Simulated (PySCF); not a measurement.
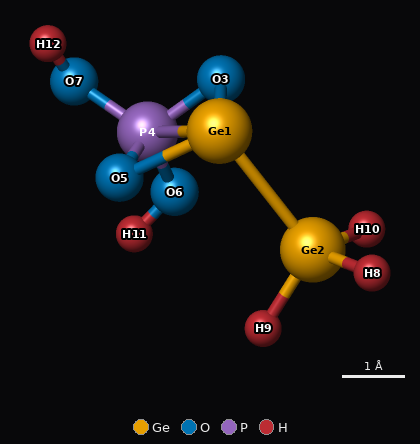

**Figure 1.** The structure as given in the input (ball-and-stick view, seen at a tilt; atoms are numbered from 1 in the order of the input). Sticks mark near contacts. Bond lengths as drawn: Ge–Ge 2.54 Å, Ge–H 1.54 to 1.55 Å, Ge–O 2.09 Å, Ge–P 2.63 Å, H–O 0.97 Å and O–P 1.53 to 1.60 Å.

## Ge2PH5O4: core-level calculation

The run: core-level calculation of Ge2PH5O4. Method and program: delta-SCF UKS SCAN, pcX-2 on the ionised atom, pcseg-1 elsewhere, spin-free X2C (PySCF 2.14.0).

## Input file
```
{"job": {"kind": "xps", "holes": 5}, "charge": 0, "multiplicity": 1}
Ge     0.827842     1.705307     0.433970
Ge     2.349132    -0.292121     0.063907
O     -0.481737     1.138089    -1.086263
P     -1.300047     0.266824    -0.123822
O     -0.688454     0.534885     1.266378
O     -1.227175    -1.255634    -0.577656
O     -2.873282     0.539786    -0.156210
H      3.832840     0.091567     0.283142
H      2.040260    -1.444727     1.048988
H      2.235606    -0.865830    -1.365817
H     -1.574932    -1.873355     0.079391
H     -3.101627     1.427565     0.150957
```

The first line tells a small driver script what to run in PySCF; the rest is the geometry in Å.

Hardware: 1 CPU thread, shared host.

Command:
```bash
OMP_NUM_THREADS=1 python <driver script> task.json out
```

## Log
```
ground state, core basis on atom 2 (O), 184 functions
  cycle   1  E = -4833.82511100  |g| = 1.27e+00
  cycle   2  E = -4832.82799422  |g| = 2.50e+00
  cycle   3  E = -4834.08744051  |g| = 3.91e-01
  cycle   4  E = -4834.11564563  |g| = 1.69e-01
  cycle   5  E = -4834.11986563  |g| = 6.96e-02
  cycle   6  E = -4834.12087761  |g| = 2.83e-02
  cycle   7  E = -4834.12101081  |g| = 1.12e-02
  cycle   8  E = -4834.12104324  |g| = 1.56e-03
  cycle   9  E = -4834.12104356  |g| = 5.20e-04
  cycle  10  E = -4834.12103989  |g| = 2.16e-04
  E(ground) = -4834.42170961 Eh
hole in O 1s of atom 2
[... 78 cycles left out ...]
  cycle   3  E = -4813.80944721  |g| = 8.17e-01
  cycle   4  E = -4814.17809263  |g| = 3.90e-01
  cycle   5  E = -4814.24880844  |g| = 1.56e-01
  cycle   6  E = -4814.25365418  |g| = 1.10e-01
  cycle   7  E = -4814.25821605  |g| = 2.87e-02
  cycle   8  E = -4814.25846366  |g| = 1.49e-02
  cycle   9  E = -4814.25855452  |g| = 2.84e-03
  cycle  10  E = -4814.25855519  |g| = 2.13e-03
  cycle  11  E = -4814.25855754  |g| = 6.17e-04
  cycle  12  E = -4814.25855748  |g| = 2.38e-04
  E(ion) = -4814.56242299 Eh   <S^2> = 0.7625   hole on atom = 1.000   binding energy = 540.404 eV
```

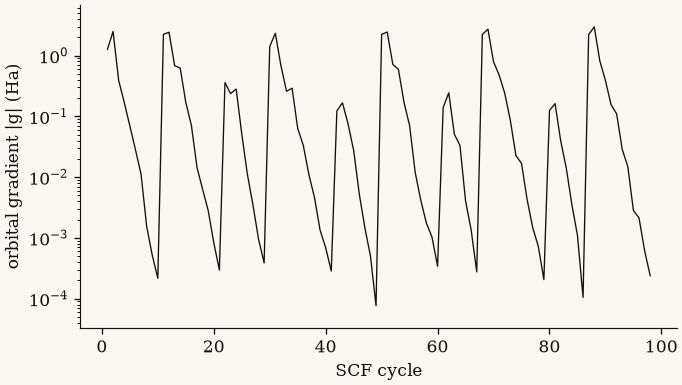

**Figure 2.** Convergence of the self-consistent field: orbital gradient |g| against the SCF cycle. All cycles printed in the log are drawn one after another.

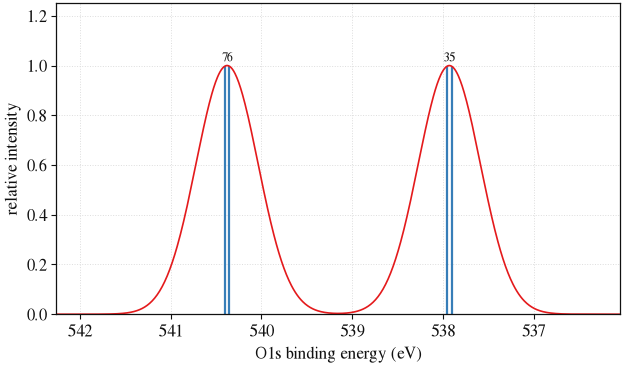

**Figure 3.** O1s binding energies by ΔSCF of the atoms computed, labelled by atom number, with a Gaussian envelope of 0.8 eV full width. They run from 537.91 eV (atom 5) to 540.40 eV (atom 7).

## Results in brief

```tsv
quantity	value
outcome	converged
wall time	51 s
peak memory	0.69 GiB
```

Hardware used: one thread of Arm Neoverse V2. The machine was shared with other jobs.
